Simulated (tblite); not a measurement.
**Geometry relaxation of C$_{3}$H$_{10}$N$_{2}$O$_{2}$Si$_{3}$ (part 1 of 2)**

- system: C$_{3}$H$_{10}$N$_{2}$O$_{2}$Si$_{3}$
- method: GFN2-xTB geometry optimisation, gas phase (tblite 0.8.0)

It belongs to a series of runs on one base structure; here: H on Si replaced by NHCHO.

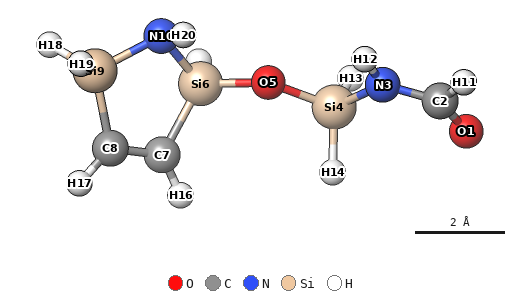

*The structure as given in the input (ball-and-stick view, seen at a tilt; atoms are numbered from 1 in the order of the input).*

**Input file**
```
{"job": {"kind": "relax", "xc": "GFN2-xTB", "basis": "xTB"}, "charge": 0, "multiplicity": 1}
O      4.958100    -0.254300    -0.922000
C      4.413100    -0.443300     0.152000
N      3.130000    -0.215300     0.507000
Si     1.987900     0.456700    -0.633000
O      0.532800     0.447700     0.169300
Si    -1.011600     0.926500    -0.174800
C     -1.942500    -0.241000    -1.248000
C     -3.092100    -0.625800    -0.680000
Si    -3.356600     0.142200     0.972400
N     -1.833400     0.838600     1.335600
H      4.983500    -0.864300     1.010500
H      2.764800    -0.403000     1.430200
H      2.359400     1.840900    -0.947300
H      1.889000    -0.420300    -1.819200
H     -1.060200     2.322200    -0.671300
H     -1.572500    -0.554000    -2.196700
H     -3.821000    -1.304100    -1.111000
H     -4.374800     1.214900     0.911900
H     -3.643100    -0.861300     2.018200
H     -1.315800     0.163100     1.893100
```

The first line tells a small driver script what to run in tblite; the rest is the geometry in Å.

Launched with:
```bash
OMP_NUM_THREADS=1 python <driver script> task.json out
```

**Log**
```
step      E/eV     max force
  0    -838.36341    2.129
  1    -838.52624    1.634
  2    -838.59129    1.066
  3    -838.63250    0.510
  4    -838.67172    0.423
  5    -838.69846    0.491
  6    -838.72868    0.494
  7    -838.75443    0.384
  8    -838.77246    0.306
  9    -838.78550    0.240
 10    -838.79618    0.258
 11    -838.80933    0.251
 12    -838.82373    0.269
 13    -838.83722    0.220
 14    -838.84492    0.510
 15    -838.85453    0.221
 16    -838.86126    0.243
 17    -838.87141    0.279
 18    -838.87543    0.182
 19    -838.88188    0.331
 20    -838.88810    0.227
 21    -838.89342    0.420
 22    -838.89873    0.170
 23    -838.90167    0.157
 24    -838.90577    0.136
 25    -838.90852    0.177
 26    -838.91118    0.182
 27    -838.91307    0.151
 28    -838.91503    0.101
 29    -838.91693    0.107
 30    -838.91922    0.178
 31    -838.92153    0.248
 32    -838.92410    0.281
 33    -838.92656    0.265
 34    -838.92880    0.169
 35    -838.93071    0.093
 36    -838.93202    0.160
 37    -838.93282    0.091
 38    -838.93343    0.095
 39    -838.93427    0.076
 40    -838.93541    0.095
 41    -838.93713    0.104
 42    -838.93856    0.114
 43    -838.93939    0.099
 44    -838.93993    0.072
 45    -838.94067    0.070
 46    -838.94178    0.073
 47    -838.94300    0.086
 48    -838.94387    0.070
 49    -838.94441    0.054
 50    -838.94487    0.045
 51    -838.94533    0.039
 52    -838.94573    0.043
 53    -838.94605    0.041
 54    -838.94641    0.038
 55    -838.94690    0.051
 56    -838.94749    0.070
 57    -838.94797    0.058
 58    -838.94828    0.047
 59    -838.94854    0.041
 60    -838.94889    0.045
 61    -838.94930    0.044
 62    -838.94965    0.039
 63    -838.94992    0.033
 64    -838.95013    0.029
 65    -838.95031    0.031
 66    -838.95048    0.036
 67    -838.95065    0.032
 68    -838.95081    0.025
 69    -838.95097    0.023
 70    -838.95108    0.025
 71    -838.95115    0.025
 72    -838.95125    0.023
 73    -838.95138    0.026
 74    -838.95154    0.024
 75    -838.95165    0.020
 76    -838.95172    0.020
 77    -838.95178    0.019
 78    -838.95188    0.031
 79    -838.95203    0.046
 80    -838.95222    0.045
 81    -838.95236    0.027
 82    -838.95244    0.021
 83    -838.95252    0.021
 84    -838.95262    0.036
 85    -838.95273    0.028
 86    -838.95283    0.027
 87    -838.95291    0.025
 88    -838.95298    0.020
 89    -838.95306    0.026
 90    -838.95318    0.021
 91    -838.95332    0.026
 92    -838.95347    0.032
 93    -838.95363    0.038
 94    -838.95381    0.041
 95    -838.95406    0.032
 96    -838.95438    0.038
 97    -838.95467    0.037
 98    -838.95489    0.038
 99    -838.95509    0.041
100    -838.95531    0.033
101    -838.95556    0.042
102    -838.95580    0.045
103    -838.95599    0.030
104    -838.95614    0.031
105    -838.95631    0.035
106    -838.95657    0.056
107    -838.95690    0.077
108    -838.95730    0.078
109    -838.95762    0.048
110    -838.95784    0.037
111    -838.95796    0.025
112    -838.95806    0.028
113    -838.95814    0.018
114    -838.95823    0.023
115    -838.95836    0.022
116    -838.95845    0.018
117    -838.95851    0.025
118    -838.95854    0.013
119    -838.95858    0.016
120    -838.95862    0.014
121    -838.95865    0.010
122    -838.95867    0.010
123    -838.95870    0.012
124    -838.95873    0.012
125    -838.95877    0.015
126    -838.95880    0.014
127    -838.95882    0.010
128    -838.95884    0.012
129    -838.95887    0.012
130    -838.95890    0.013
131    -838.95893    0.012
132    -838.95895    0.010
133    -838.95897    0.010
```

**Trajectory as extended XYZ (Å, eV, eV/Å), 11 of the 134 frames kept, from step=0 to step=133**
```
20
Properties=species:S:1:pos:R:3:forces:R:3 step=0 energy=-838.36341
O     4.9581   -0.2543   -0.9220   -1.2900  -0.0220   1.2100
C     4.4131   -0.4433    0.1520    0.7630  -0.1930  -0.0700
N     3.1300   -0.2153    0.5070   -0.3680   0.3190  -0.7900
Si    1.9879    0.4567   -0.6330   -0.9040   0.0590  -0.1710
O     0.5328    0.4477    0.1693    0.7050   0.2000  -0.7480
Si   -1.0116    0.9265   -0.1748    1.6400   1.2060   0.0690
C    -1.9425   -0.2410   -1.2480   -0.6760  -0.5020   0.0900
C    -3.0921   -0.6258   -0.6800    0.1690  -0.3350  -0.9080
Si   -3.3566    0.1422    0.9724   -1.7690   0.0350   1.1840
N    -1.8334    0.8386    1.3356    0.7620  -0.4670   0.3080
H     4.9835   -0.8643    1.0105    0.0810   0.0180  -0.1120
H     2.7648   -0.4030    1.4302    0.5500  -0.1510   0.0030
H     2.3594    1.8409   -0.9473   -0.0960  -0.1860   0.0660
H     1.8890   -0.4203   -1.8192   -0.0040   0.2160   0.3350
H    -1.0602    2.3222   -0.6713    0.0960  -0.3710   0.1560
H    -1.5725   -0.5540   -2.1967   -0.1140  -0.3340  -0.5620
H    -3.8210   -1.3041   -1.1110    0.2590   0.0490  -0.2620
H    -4.3748    1.2149    0.9119    0.2950  -0.1910   0.0080
H    -3.6431   -0.8613    2.0182   -0.0670   0.1360  -0.1360
H    -1.3158    0.1631    1.8931   -0.0320   0.5120   0.3300
20
Properties=species:S:1:pos:R:3:forces:R:3 step=13 energy=-838.83722
O     4.8174   -0.2122   -0.9059   -0.1860   0.0870  -0.0790
C     4.3548   -0.4378    0.1829    0.1020  -0.0750   0.1680
N     3.0760   -0.2113    0.5216    0.0930   0.0230  -0.0930
Si    2.0308    0.4750   -0.6968   -0.0820   0.0350  -0.0010
O     0.6209    0.5193    0.0774   -0.0230  -0.1260   0.1420
Si   -0.9344    0.9030   -0.1755   -0.0070  -0.0700  -0.1200
C    -1.9508   -0.2495   -1.2685    0.0130  -0.1330  -0.0080
C    -3.1050   -0.6297   -0.7174    0.0190  -0.0640  -0.1200
Si   -3.3980    0.0666    1.0117   -0.0750  -0.1050  -0.0430
N    -1.7894    0.6442    1.2966    0.0420  -0.0140  -0.0400
H     4.9734   -0.8585    0.9949    0.0200  -0.0480   0.1080
H     2.7683   -0.4240    1.4584    0.0400   0.0010  -0.0660
H     2.4048    1.8419   -0.9981    0.1400   0.1220  -0.0480
H     1.9134   -0.4094   -1.8353    0.0500  -0.1200  -0.1410
H    -0.9512    2.2924   -0.6142   -0.0460   0.0850  -0.0150
H    -1.6664   -0.6167   -2.2501    0.0350   0.1730   0.0660
H    -3.7781   -1.2925   -1.2547   -0.0080   0.1110   0.1530
H    -4.3084    1.2032    0.9673   -0.1010   0.1560  -0.0290
H    -3.7832   -0.8673    2.0583   -0.0120  -0.1690   0.0730
H    -1.2999    0.4299    2.1443   -0.0160   0.1330   0.0910
20
Properties=species:S:1:pos:R:3:forces:R:3 step=27 energy=-838.91307
O     4.7636   -0.1660   -0.9142    0.0950  -0.0240   0.0330
C     4.3496   -0.4277    0.1890   -0.0170  -0.0160   0.0370
N     3.0781   -0.2007    0.5331   -0.0070  -0.0250  -0.0250
Si    2.0623    0.4627   -0.7265    0.0270   0.0040  -0.0150
O     0.6499    0.4746    0.0505    0.0340  -0.0290   0.0300
Si   -0.9126    0.8514   -0.1526    0.0050  -0.0200  -0.0270
C    -1.9530   -0.2494   -1.2557   -0.0310  -0.0420  -0.0450
C    -3.1101   -0.6249   -0.7139   -0.0320  -0.0160  -0.0420
Si   -3.4029    0.0153    1.0299   -0.0490  -0.0360  -0.0220
N    -1.7547    0.4831    1.3025   -0.0340   0.0710   0.0820
H     4.9789   -0.8694    0.9848    0.0350   0.0270  -0.0710
H     2.7463   -0.4375    1.4537    0.0230  -0.0210   0.0160
H     2.4975    1.8182   -1.0352   -0.0380   0.0020   0.0180
H     1.9848   -0.4269   -1.8742    0.0060  -0.0250   0.0120
H    -0.9366    2.2444   -0.5819   -0.0130   0.1500  -0.0060
H    -1.6757   -0.5389   -2.2601    0.0100  -0.0180  -0.0280
H    -3.8185   -1.2409   -1.2523   -0.0070   0.0000  -0.0050
H    -4.2983    1.1793    0.9868   -0.0250  -0.0050   0.0510
H    -3.8215   -0.9655    2.0290    0.0260  -0.0200   0.0220
H    -1.4322    0.7852    2.2042   -0.0100   0.0400  -0.0150
20
Properties=species:S:1:pos:R:3:forces:R:3 step=40 energy=-838.93541
O     4.8476   -0.1648   -0.9013    0.0110  -0.0030   0.0040
C     4.3998   -0.4367    0.1847   -0.0300   0.0240  -0.0260
N     3.1145   -0.2387    0.5088   -0.0390   0.0100   0.0170
Si    2.0605    0.4321   -0.7170   -0.0260   0.0200  -0.0220
O     0.6329    0.4460    0.0391   -0.0090  -0.0180   0.0110
Si   -0.9251    0.8712   -0.1638    0.0240   0.0510   0.0210
C    -1.9698   -0.2368   -1.2647    0.0760   0.0480   0.0300
C    -3.1280   -0.6100   -0.7238    0.0380  -0.0020  -0.0200
Si   -3.4225   -0.0001    1.0314    0.0380   0.0090   0.0160
N    -1.7987    0.5594    1.2910    0.0040   0.0290  -0.0290
H     5.0170   -0.8697    0.9928    0.0310  -0.0060   0.0010
H     2.8015   -0.4794    1.4349   -0.0290  -0.0180   0.0180
H     2.4520    1.8059   -1.0063    0.0200  -0.0220  -0.0090
H     2.0049   -0.4629   -1.8638   -0.0060   0.0110   0.0070
H    -0.9391    2.2832   -0.5645    0.0450  -0.0620  -0.0170
H    -1.6833   -0.5357   -2.2655   -0.0260   0.0150   0.0160
H    -3.8262   -1.2310   -1.2665   -0.0690  -0.0370  -0.0060
H    -4.3734    1.1178    1.0614   -0.0490  -0.0130   0.0080
H    -3.7545   -1.0295    2.0160    0.0000  -0.0230   0.0110
H    -1.5152    0.9462    2.1739   -0.0050  -0.0120  -0.0310
20
Properties=species:S:1:pos:R:3:forces:R:3 step=53 energy=-838.94605
O     4.8496   -0.1408   -0.8929   -0.0180   0.0050   0.0070
C     4.4021   -0.4313    0.1884   -0.0180   0.0050   0.0140
N     3.1124   -0.2582    0.5111   -0.0240  -0.0070  -0.0030
Si    2.0531    0.4112   -0.7091   -0.0220   0.0030  -0.0140
O     0.6307    0.4099    0.0584   -0.0100   0.0000   0.0100
Si   -0.9101    0.8904   -0.1711   -0.0090   0.0040   0.0270
C    -1.9682   -0.2132   -1.2619    0.0030   0.0080   0.0010
C    -3.1227   -0.5981   -0.7200    0.0120  -0.0140  -0.0070
Si   -3.4221   -0.0136    1.0441    0.0110  -0.0140  -0.0260
N    -1.8305    0.6463    1.2688   -0.0180   0.0010  -0.0110
H     5.0280   -0.8606    0.9931   -0.0060  -0.0010  -0.0030
H     2.7890   -0.5259    1.4267    0.0220  -0.0120   0.0130
H     2.4532    1.7788   -1.0090    0.0050   0.0150   0.0100
H     1.9886   -0.4710   -1.8640   -0.0040  -0.0230  -0.0090
H    -0.8385    2.2835   -0.6156   -0.0150  -0.0010   0.0020
H    -1.6885   -0.4990   -2.2680   -0.0170  -0.0030  -0.0010
H    -3.8257   -1.2203   -1.2595    0.0090   0.0080  -0.0080
H    -4.4637    1.0218    1.1137    0.0310  -0.0100   0.0040
H    -3.6824   -1.0838    2.0125    0.0320   0.0150  -0.0060
H    -1.5594    1.0405    2.1512    0.0340   0.0230  -0.0010
```

The GFN2-xTB geometry optimisation behind this (20 atoms in its input) needed 2.8 s of wall time on one thread of Arm Neoverse N1, with a peak memory of 0.18 GiB. The host was shared with other jobs, which can slow a run.
